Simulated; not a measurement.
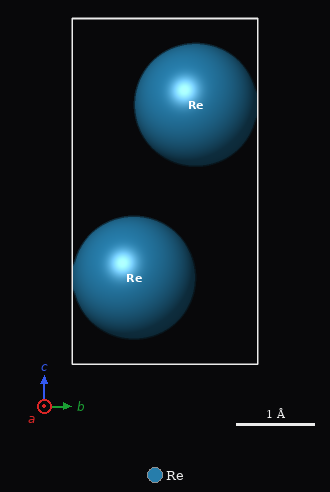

The structure (spheres-only view of the cell of the calculation, along the a axis).

# Band-structure calculation, with input and output: Re

System: Re (2 atoms in the cell).
Method: DFT PBE, spin-orbit coupling, plane waves, PAW.

It belongs to a series of runs on one base structure; here: spin-orbit coupling: bands, spin texture, Fermi surface.

The input:
```yaml
crystal:
  lattice:
    - [2.7599992389, 0.0, 0.0]
    - [-1.3799996195, 2.3902294553, 0.0]
    - [0.0, 0.0, 4.4573987709]
  atoms:
    - { symbol: Re, position: [0.3333333333, 0.6666666667, 0.75] }
    - { symbol: Re, position: [0.6666666667, 0.3333333333, 0.25] }
basis:
  ecutwfc: 420
  ecutrho_ratio: 4
kpoints:
  mp_grid: { grid: [10, 10, 6] }
  band_path:
    path:
      - [[0.0, 0.0, 0.0], [0.5, 0.0, 0.0], [0.33333333, 0.33333333, 0.0], [0.0, 0.0, 0.0], [0.0, 0.0, 0.5], [0.5, 0.0, 0.5], [0.33333333, 0.33333333, 0.5], [0.0, 0.0, 0.5]]
      - [[0.5, 0.0, 0.5], [0.5, 0.0, 0.0]]
      - [[0.33333333, 0.33333333, 0.5], [0.33333333, 0.33333333, 0.0]]
    npoints: 10
hamiltonian:
  xc: pbe
scf:
  occupations: { method: gaussian, width: 0.05 }
output:
  forces: true
  stress: true
  eigenvalues: true
  populations: true
  eigenstates:
    nscf_kmesh: { grid: [22, 22, 12] }
    de_dk: true
    e_range: [-2.5, 2.5]
  write_density: true
  write_potential: true
  elf: true
  volumetric_format: npy
magnetization:
  noncollinear: true
  spin_orbit: true
```

Run on 4 threads of Intel Xeon @ 2.50GHz (Skylake/Cascade Lake), 189 GiB of memory available, shared host.

Launch command:
```bash
dft run input.yaml --threads 4 --pin off --max-ram 9216MiB --backend cpu --events-out ev --progress --plain --runs-dir out
```

The program's output:
```
Engine: dft, x86_64-unknown-linux-gnu
Pseudopotentials: kind: paw_fr
Pseudopotential: Re, paw_fr, valence charge 15, recommended cutoff 420 eV (normal), Re.paw#standard-fr
Functional definition: PBE
  parameter kappa = 0.804
  parameter beta = 0.06672455060314922
  exchange = pbe_x(kappa = kappa, mu = beta*pi^2/3)
  correlation = pbe_c(beta = beta)
non-collinear run that drives no moment, with spin-orbit: no starting moment large enough to seed its density (crystal.atoms[].spin), no starting occupations that ask for one, no magnetisation constraint and no magnetic field, so the semilocal B_xc is pinned to zero
Crystal: 2 atoms, lattice volume = 29.406 Å³
Basis set: ecut = 420 eV, 573 PW (Γ), exchange–correlation on 40×40×60 points (8 copies of the dense FFT grid, shifted against one another)
Bands: 38, of which v1, the nominal top of the filled ones, is band 30 counted from 1 (29 counted from 0)
Symmetry: 24 space group operations + 24 with time reversal
Magnetic group: BNS 194.264 (UNI 1494), of the structure as read, at distance tolerance 3.1e-5 Å
k-points: 56 of 600
Projection manifold: j_resolved (fully-relativistic pseudo-atomic orbitals)
Non-local potential: Re, projectors of the file, l = 0: 3, l = 1: 4, l = 2: 4, l = 3: 2
PAW form: soft (Blöchl's): semilocal exchange-correlation on the pseudo side does not see the compensation charge
PAW one-centre angular grid: Re, 590 points (default); XC on 64 Gauss nodes
Initial density: superposition of atomic densities (chi_scale 0.1, normalization cell)
Initial wavefunctions: pseudopotential atomic-orbital guess
Functional: x = pbe(κ = 0.804, μ = 0.2195149727645171), c = pbe(β = 0.06672455060314922)
SCF iter   1: F=—  HF=-21790.351684 eV  |F-HF|=—  |Δ(HF+E_count)|=         —  Δρ=6.04e-2  dr2=9.91e-1  dr2_m=0.00e0 (ungated)  ethr=3.10e-3  |M|=0.00e0 ∫|m|=0.00e0 μB  |m|>n=0.0e0 m-floor=0.0e0 τ_xc=0.0e0  β_m=0.30  ⟨swp⟩=5.6  Hψ=4658  notcnv=0  defer=10
preconditioner: auto → none  [metal: Δε(μ)=0.062 eV  Ē_g=6.442 eV  σ=0.050 eV  W_gap=0.46  n_scr=8 (ndim 8)  ℏωp=25.6 eV  f_vac=0.000  D(μ)=1.19/eV (n_scr^D=8)  sad-step TF]
SCF iter   2: F=—  HF=-21790.175696 eV  |F-HF|=—  |Δ(HF+E_count)|=   1.76e-1  Δρ=4.46e-2  dr2=5.28e-1  dr2_m=0.00e0 (ungated)  ethr=3.10e-3  |M|=0.00e0 ∫|m|=0.00e0 μB  |m|>n=0.0e0 m-floor=0.0e0 τ_xc=0.0e0  β_m=0.65  ⟨swp⟩=2.0  Hψ=1437  notcnv=0  defer=130
SCF iter   3: F=—  HF=-21789.980459 eV  |F-HF|=—  |Δ(HF+E_count)|=   1.95e-1  Δρ=3.06e-3  dr2=9.73e-4  dr2_m=0.00e0 (ungated)  ethr=1.76e-3  |M|=0.00e0 ∫|m|=0.00e0 μB  |m|>n=0.0e0 m-floor=0.0e0 τ_xc=0.0e0  β_m=0.81  ⟨swp⟩=2.9  Hψ=1929  notcnv=0  defer=130
SCF iter   4: F=—  HF=-21789.981779 eV  |F-HF|=—  |Δ(HF+E_count)|=   1.32e-3  Δρ=3.54e-4  dr2=2.81e-5  dr2_m=0.00e0 (ungated)  ethr=3.24e-6  |M|=0.00e0 ∫|m|=0.00e0 μB  |m|>n=0.0e0 m-floor=0.0e0 τ_xc=0.0e0  β_m=0.79  ⟨swp⟩=2.3  Hψ=1809  notcnv=0  defer=130
SCF iter   5: F=—  HF=-21789.981778 eV  |F-HF|=—  |Δ(HF+E_count)|=   7.60e-7  Δρ=4.26e-5  dr2=2.54e-7  dr2_m=0.00e0 (ungated)  ethr=9.37e-8  |M|=0.00e0 ∫|m|=0.00e0 μB  |m|>n=0.0e0 m-floor=0.0e0 τ_xc=0.0e0  β_m=0.81  ⟨swp⟩=2.2  Hψ=1501  notcnv=0  defer=130
SCF iter   6: F=—  HF=-21789.981778 eV  |F-HF|=—  |Δ(HF+E_count)|=   1.17e-7  Δρ=9.57e-6  dr2=1.82e-8  dr2_m=0.00e0 (ungated)  ethr=8.48e-10  |M|=0.00e0 ∫|m|=0.00e0 μB  |m|>n=0.0e0 m-floor=0.0e0 τ_xc=0.0e0  β_m=0.82  ⟨swp⟩=2.7  Hψ=1891  notcnv=0  defer=130
SCF iter   7: F=—  HF=-21789.981778 eV  |F-HF|=—  |Δ(HF+E_count)|=   3.32e-9  Δρ=1.93e-6  dr2=7.57e-10  dr2_m=0.00e0 (ungated)  ethr=6.06e-11  |M|=0.00e0 ∫|m|=0.00e0 μB  |m|>n=0.0e0 m-floor=0.0e0 τ_xc=0.0e0  β_m=0.78  ⟨swp⟩=2.6  Hψ=1684  notcnv=0  defer=130
SCF iter   8: F=-21789.981778 eV  HF=-21789.981778 eV  |F-HF|=7.28e-12  |Δ(HF+E_count)|=  2.26e-10  Δρ=1.91e-7  dr2=5.39e-12  dr2_m=0.00e0 (ungated)  ethr=1.00e-12  |M|=0.00e0 ∫|m|=0.00e0 μB  |m|>n=0.0e0 m-floor=0.0e0 τ_xc=0.0e0  ⟨swp⟩=8.6  Hψ=5797  notcnv=0
SCF 1 converged in 8 iterations: F = -21789.981778 eV  dr2 = 5.39e-12
  greatest PAW one-centre occupation: 1.000 electrons in one spin orbital (limit 2), on the Re atom at site 1 (counted from 0), in its partial waves of l = 0
NSCF: frozen V_eff on 93 k-points
NSCF: frozen V_eff on 364 k-points
SCF converged after 8 iterations
Magnetization: |M| = 0.0000 μB,  M = (+0.0000, +0.0000, +0.0000) μB
Absolute magnetization: 0.0000 μB (∫|m|)
  site 0: m = (+0.0000, +0.0000, +0.0000) μB, |m| = 0.0000 μB  (R = 1.13 Å)
  site 1: m = (+0.0000, +0.0000, +0.0000) μB, |m| = 0.0000 μB  (R = 1.13 Å)
Free energy (F): -21789.981778 eV
Harris-Foulkes:  -21789.981778 eV  (|F-HF|=7.28e-12)
Internal energy: -21789.980494 eV  (E = F + TS)
E sigma→0 (E₀):  -21789.981136 eV
Entropy (-TS):   -0.001284 eV (-0.642 meV/atom)
Fermi energy:    24.014117 eV
--- Per-component energies (eV) ---
  E_band       = -149.032303
  E_kinetic    = 1082.562824
  E_local      = -1510.612913  (includes V_loc(G=0)·N_el)
  E_nonlocal   = 84.756370
  E_hartree    = 542.966556
  E_xc         = -806.492943
  E_vxc        = -608.225380  (∫ρ·V_xc dr)
  E_paw        = -17363.596168  (= ΣΔE_a)
  E_vpaw       = -283.446267  (= ΣTr[D̂ρ^β])
  E_aug_tail   = -0.000147  (compensation charges beyond the density's cutoff)
  E_ewald      = -3819.564074
  E_smearing   = -0.001284  (= −TS)
  E_closure    = 0.000000  (closes the sum)
  Σ components = -21789.981778   (vs F -21789.981778, Δ=0.00e0)
--- Forces (eV/Å), atoms counted from 1 ---
  atom   1  Re    -0.00000000    -0.00000000     0.00000000
  atom   2  Re     0.00000000     0.00000000     0.00000000
  max |Σ_I F_I| component: 4.63e-18 eV/Å
--- Stress (GPa, compression-positive) ---
        6.874213      -0.000000       0.000000
       -0.000000       6.874213      -0.000000
        0.000000      -0.000000       6.864825
  P = ⅓ Tr σ = 6.8711 GPa (68.711 kbar)
--- Band table (eV; the first three rows and the last of 56) ---
  k-point 0: bands = ["-55.5718", "-55.5718", "-55.4465", "-55.4465", "-25.4623", "-25.4623", "-25.1279", "-25.1279", "-14.9846", "-14.9846", "-14.1146", "-14.1146", "-13.9018", "-13.9018", "-13.8921", "-13.8921", "14.1694", "14.1694", "17.3956", "17.3956", "22.1023", "22.1023", "22.3403", "22.3403", "22.8115", "22.8115", "22.8520", "22.8520", "23.6615", "23.6615", "24.1653", "24.1653", "24.5309", "24.5309", "24.5400", "24.5400", "27.1703", "27.1703"]
  k-point 1: bands = ["-55.5634", "-55.5634", "-55.4550", "-55.4550", "-25.4396", "-25.4396", "-25.1499", "-25.1499", "-14.9177", "-14.9177", "-14.1005", "-14.1005", "-13.9723", "-13.9723", "-13.9163", "-13.9163", "14.5002", "14.5002", "17.4074", "17.4074", "22.0025", "22.0025", "22.1369", "22.1369", "22.6631", "22.6631", "22.7024", "22.7024", "23.3756", "23.3756", "23.7420", "23.7420", "24.6255", "24.6255", "24.9196", "24.9196", "27.2526", "27.2526"]
  k-point 2: bands = ["-55.5407", "-55.5407", "-55.4780", "-55.4780", "-25.3776", "-25.3776", "-25.2103", "-25.2103", "-14.7306", "-14.7306", "-14.1856", "-14.1856", "-14.0619", "-14.0619", "-13.9555", "-13.9555", "15.3984", "15.3984", "17.2552", "17.2552", "21.7432", "21.7432", "21.9178", "21.9178", "22.2145", "22.2145", "22.3525", "22.3525", "22.5091", "22.5091", "23.0146", "23.0146", "25.5771", "25.5771", "25.8147", "25.8147", "27.1545", "27.1545"]
  k-point 55: bands = ["-55.4255", "-55.4255", "-55.4255", "-55.4255", "-25.5143", "-25.5143", "-25.5088", "-25.5088", "-15.0596", "-15.0596", "-14.8007", "-14.8007", "-14.5557", "-14.5557", "-14.2981", "-14.2981", "19.1617", "19.1617", "19.3047", "19.3047", "20.3746", "20.3746", "20.5480", "20.5480", "21.7414", "21.7414", "21.8169", "21.8169", "23.8453", "23.8453", "24.3316", "24.3316", "27.5482", "27.5482", "27.6290", "27.6290", "32.6363", "32.6363"]
--- Löwdin populations: 2 sites ---
  site symbol       q [e]
     0     Re     14.8329
     1     Re     14.8329
  spilling = 0.011140 (of n_electrons = 30.000000)
--- Fermi surface from the table of eigenstates, both spin states counted (twice the sheets' area in a run without spin) ---
  How far the three rows differ hints at the mesh's error and does not bound it.
  reading                E - E_F (eV)   area (Å⁻²)  resistivity times mean free path along x, y, z (Ω·m²), under one mean free path over the surface
  by tetrahedra                0.0219       37.807  8.3602e-16  8.3602e-16  7.5889e-16
  by the states' slopes  not read: the table lacks a row of a band that the level cuts (widen output.eigenstates.e_range, raise output.eigenstates.top_band)
  on every second point       -0.0005       31.878  8.8506e-16  8.8506e-16  1.1514e-15
```

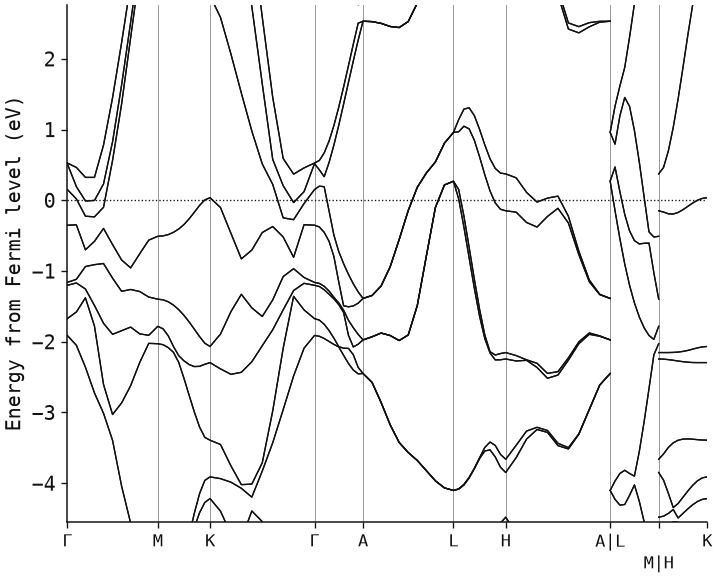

Band structure along Γ–M–K–Γ–A–L–H–A|L–M|H–K, with energies from the Fermi level. Bands cross the Fermi level: a metal at this level of theory.

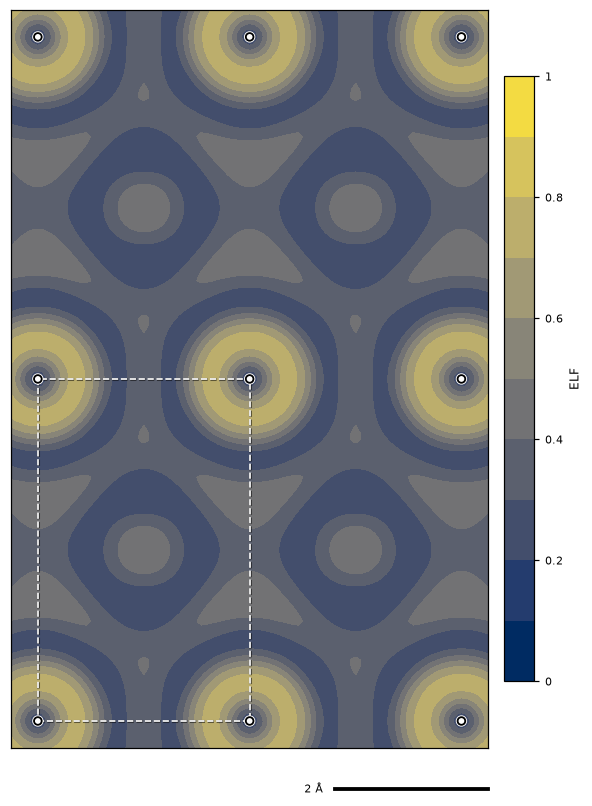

ELF on the (100) plane of the conventional cell. Circles mark the nuclei in the plane (Re). Atoms in the plane: Re. Re–Re (2.76 Å): the ELF is about 0.40 at the midpoint, which marks metallic bonding. The strong features right at Re lie inside the PAW spheres (semicore, d or f shells) and say nothing about bonding. The fields are those of the smooth PAW valence density.

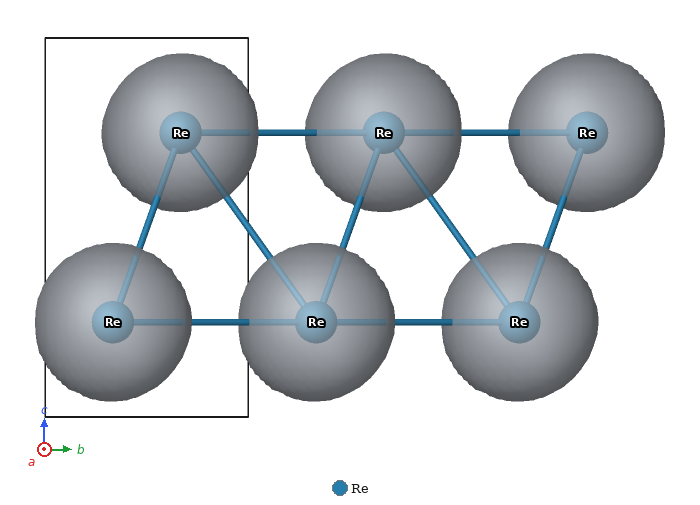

Isosurface of the valence pseudo-density at 1 e/Å³ (grey), seen along the a axis. Sticks mark near contacts. The outline is the cell set on symmetry axes. At this value the density breaks into separate islands; it holds about 65 % of the electrons treated as valence (semicore included). It is pinched off along the Re–Re (2.74 Å) contacts. On the grid the lowest density along these lines, outside the cores, is 0.44 e/Å³ (Re–Re, 2.74 Å).

Key numbers:

```tsv
quantity	value
outcome	converged
space group (tolerance 0.01 Å)	P6₃/mmc (194)
electrons treated	30
free energy	−21789.9818 eV
Fermi energy	24.014 eV
gap on the k-point mesh	none (metallic)
net moment of the cell	0.00 μB
integrated absolute moment	0.00 μB
pressure	6.87 GPa
largest force (length of the vector)	under 0.001 eV/Å
wall time	38 s (CPU time 2.3 min)
peak memory	0.68 GiB
```

Remarks:

The cell is under a pressure of 6.9 GPa at this level, so it is not at its equilibrium volume.
